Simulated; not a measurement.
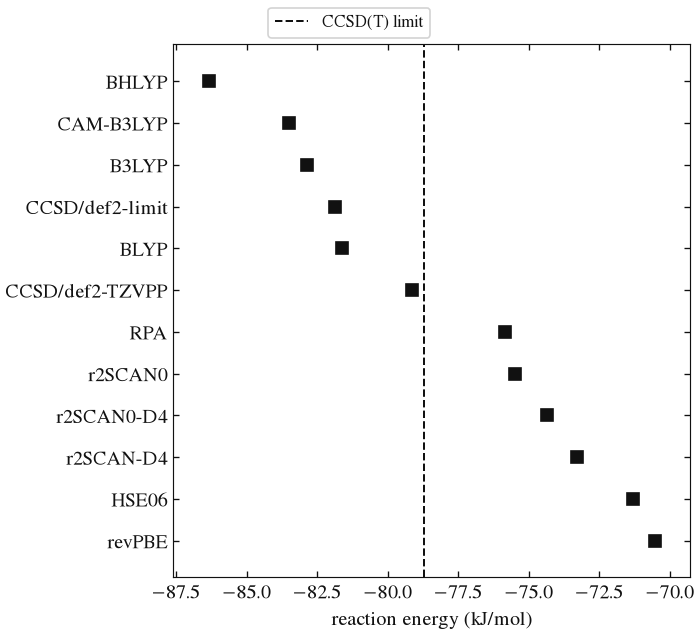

Electronic reaction energy of CH₈SeSi₂ ([SiH3]C[SiH2][SeH]) + C₂H₅FO (COCF) → CH₆OSeSi (CO[SiH2][SeH]) + C₂H₇FSi (FCC[SiH3]) (SMILES in brackets) at several levels (functionals in def2-TZVPP unless a basis is named), isolated molecules at PBE0-D4 triple-zeta geometries, minima by their frequencies, no zero-point or thermal terms. The line is frozen-core CCSD(T) at the basis limit (MP2 extrapolated from triple and quadruple zeta, plus CCSD(T) less MP2 in a smaller set). RPA holds a correlation term that converges slowly with the basis, so part of the distance to the limit is basis error. No dispersion term is added to BHLYP, CAM-B3LYP, B3LYP, BLYP, r2SCAN0, HSE06 and revPBE. The distance of CCSD/def2-TZVPP to the limit includes basis error.

What do zero-point energy and temperature add?

Zero-point change 0.2 kJ/mol; at 298.15 K and 1 bar the CCSD(T) limit plus thermal terms gives an enthalpy of reaction of −77.6 and a free energy of −81.3 kJ/mol (harmonic PBE0-D4 modes, ideal gas).

What range do the values span, the line included?

From −86.3 kJ/mol (BHLYP) to −70.5 kJ/mol (revPBE).

Note: no scalar relativity up to krypton; outer-core shells are correlated without core-valence functions, which makes the correlated values less sure; one conformer of each flexible molecule.
